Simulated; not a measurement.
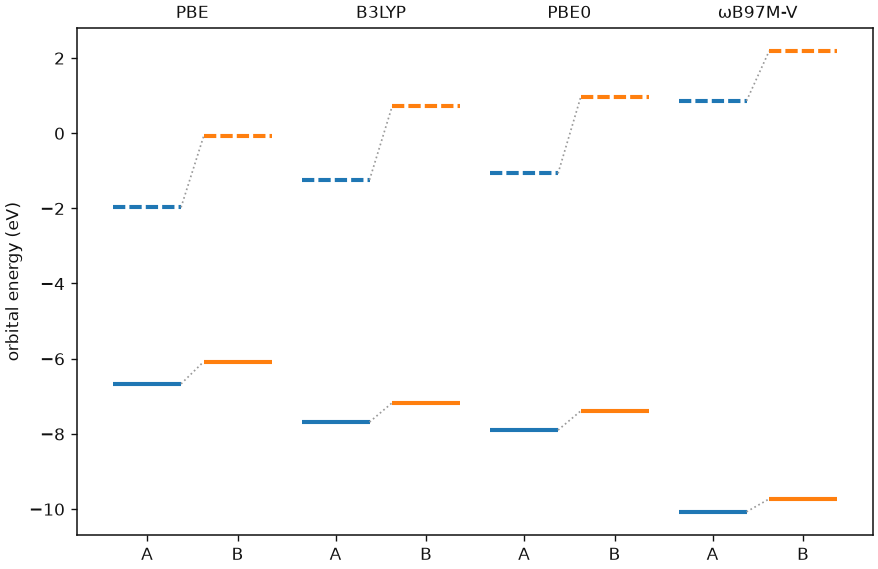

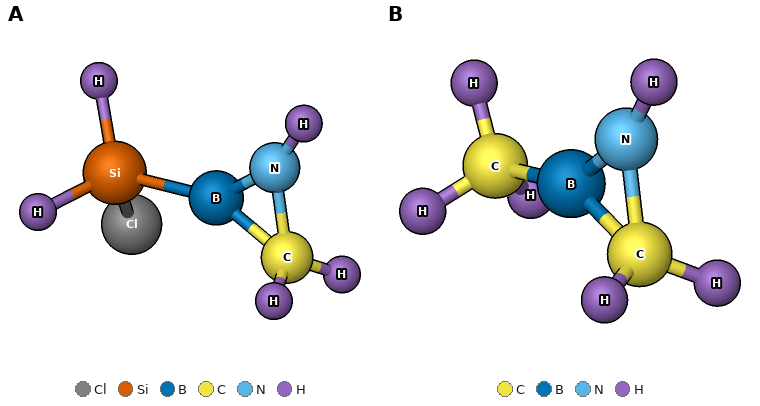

One change: A, CH₅BClNSi (SMILES Cl[SiH2]B1CN1), becomes B, C₂H₆BN (SMILES CB1CN1). SiH₂Cl (bound through Si) on B is replaced by CH₃. HOMO (solid) and LUMO (dashed) computed in def2-TZVPP at PBE0-D4/def2-TZVP geometries, both minima by their frequencies, gas phase. Empty levels above zero depend strongly on the basis.

What does the change do to HOMO and LUMO?

PBE: the HOMO rises by 0.59 eV, the LUMO rises by 1.89 eV, and the separation goes from 4.70 to 6.00 eV. B3LYP: the HOMO rises by 0.51 eV, the LUMO rises by 1.96 eV, and the separation goes from 6.44 to 7.89 eV. PBE0: the HOMO rises by 0.51 eV, the LUMO rises by 2.03 eV, and the separation goes from 6.83 to 8.35 eV. ωB97M-V: the HOMO rises by 0.34 eV, the LUMO rises by 1.33 eV, and the separation goes from 10.93 to 11.92 eV.

Do the functionals agree on the effect?

They agree on the direction for both levels; the HOMO shift lies between 0.34 and 0.59 eV and the LUMO shift between 1.33 and 2.03 eV, while the separations themselves differ by up to 6.2 eV between functionals.

Note: one conformer of each flexible molecule.
